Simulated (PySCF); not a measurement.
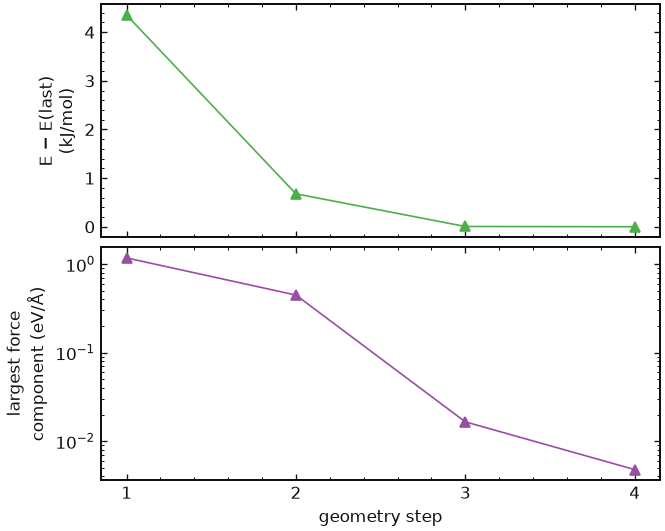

History of a geometry optimisation. The start has point group C3v, which is kept. A held symmetry can leave a saddle point.

- system: OsH3 molecule, multiplicity 2
- method: PySCF, UKS-based PBE0, Os def2-TZVP with ECP60, H def2-TZVP; non-relativistic Hamiltonian with scalar-relativistic core potentials; density fitting

Q: How did it end, and what did it gain?

A: The optimisation met its thresholds at geometry 4, counting the start as the first. The energy fell by about 4.4 kJ/mol from the first step to the last. The largest force component goes from about 1.2 eV/Å at the start to 5 × 10⁻³ eV/Å at the end.

Time and hardware: the PySCF run behind this (4 atoms in its input) took 31 s on 4 threads (processor not recorded).
